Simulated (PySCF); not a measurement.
**Run report: H2, geometry relaxation**

H2, computed with RKS PBE0-D4/def2-TZVP, density fitting (PySCF 2.14.0).

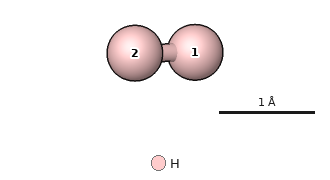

**Figure 1.** The input geometry (ball-and-stick view, seen at a tilt; atoms are numbered from 1 in the order of the input). Bond lengths as drawn: H–H 0.75 Å.

### Results in brief

- outcome: converged
- total energy: −31.7908 eV
- largest force (length of the vector) at the end: 0.004 eV/Å
- hardware: 4 threads of INTEL XEON PLATINUM @ 2.10GHz, 23 GiB of memory available, shared host
- wall time: 1 s (CPU time 1.5 s)
- peak memory: 0.17 GiB

### Input
```python
import json, numpy as np
from pyscf import gto, scf, dft, mp, cc
EV, BOHR = 27.211386245988, 0.529177210903
mol = gto.M(atom="""
H -1.425276 0.595134 1.296748
H -1.409568 -0.138730 1.434696
""", basis="def2-tzvp", charge=0, spin=0, max_memory=7225, verbose=0)
def mean_field(mol, dm=None):
    mf = dft.RKS(mol, xc="pbe0").density_fit()
    mf.conv_tol = 1e-9; mf.grids.level = 4
    mf.kernel(dm0=dm)
    if not mf.converged: mf = mf.newton().run(mf.mo_coeff, mf.mo_occ)
    assert mf.converged
    return mf
def d4(mol):
    from pyscf.dispersion.dftd4 import DFTD4Dispersion
    real = gto.M(atom=[(mol.atom_pure_symbol(i), mol.atom_coord(i)) for i in range(2)], unit='B', charge=mol.charge, spin=None, basis='def2-svp', verbose=0)
    r = DFTD4Dispersion(real, xc="pbe0", atm=True).get_dispersion(grad=True); return r["energy"], r["gradient"]
def energy_and_gradient(mol, dm=None):
    mf = mean_field(mol, dm); e, g = d4(mol)
    return mf, (mf.e_tot + e) * EV, (mf.nuc_grad_method().kernel()[:2] + g) * EV / BOHR
out = {}
# rational-function steps on a BFGS-updated Hessian; the first Hessian (eV/A^2) comes from GFN2-xTB
H = np.load("h0.npy"); x = mol.atom_coords(unit="A").ravel(); dm = old = None; trust = 0.2; steps = []
for it in range(90):
    mol.set_geom_(x.reshape(-1, 3), unit="A"); mf, e, g = energy_and_gradient(mol, dm); g = g.ravel(); dm = mf.make_rdm1()
    print(f"relax step {it + 1}: E = {e:.6f} eV, largest force component {abs(g).max():.4f} eV/A", flush=True); steps.append([e, x.reshape(-1, 3).tolist(), (-g).reshape(-1, 3).tolist()])
    if abs(g).max() < 0.008: out['converged'] = True; break
    if old is not None:
        s, z = x - old[0], g - old[1]
        if s @ z > 1e-8: H = H + np.outer(z, z) / (s @ z) - np.outer(H @ s, H @ s) / (s @ H @ s)
        trust = max(0.03, trust / 2) if e > old[2] + 1e-4 else min(0.35, trust * 1.3)
    w, V = np.linalg.eigh(H); w = np.maximum(abs(w), 0.08); f = V.T @ g; M = np.diag(np.append(w, 0.0)); M[-1, :-1] = M[:-1, -1] = f
    dx = V @ (-f / (w - np.linalg.eigvalsh(M)[0])); big = np.linalg.norm(dx.reshape(-1, 3), axis=1).max(); dx *= min(1, trust / big)
    old = (x, g, e); x = x + dx
out.update(energy=e, forces=steps[-1][2], positions=steps[-1][1], steps=steps)
out['s2'] = mf.spin_square()[0]; out['nelec'] = mol.nelec
print(f"Total energy {out['energy']:.6f} eV, <S^2> {out['s2']:.4f}")
json.dump(out, open("out.json", "w"), default=float)
```

Launch command:
```bash
OMP_NUM_THREADS=4 python run.py
```

### The program's output
```
relax step 1: E = -31.790787 eV, largest force component 0.0300 eV/A
relax step 2: E = -31.790799 eV, largest force component 0.0038 eV/A
Total energy -31.790799 eV, <S^2> 0.0000
```

### Trajectory as extended XYZ (Å, eV, eV/Å), 2 frames, from step=1 to step=2
```
2
Properties=species:S:1:pos:R:3:forces:R:3 step=1 energy=-31.79079
H    -1.4253    0.5951    1.2967    0.0006  -0.0300   0.0056
H    -1.4096   -0.1387    1.4347   -0.0006   0.0300  -0.0056
2
Properties=species:S:1:pos:R:3:forces:R:3 step=2 energy=-31.79080
H    -1.4253    0.5947    1.2968   -0.0001   0.0038  -0.0007
H    -1.4096   -0.1383    1.4346    0.0001  -0.0038   0.0007
```

Hardware used: 4 threads of Intel Xeon Platinum 8581C. The machine was shared with other jobs.
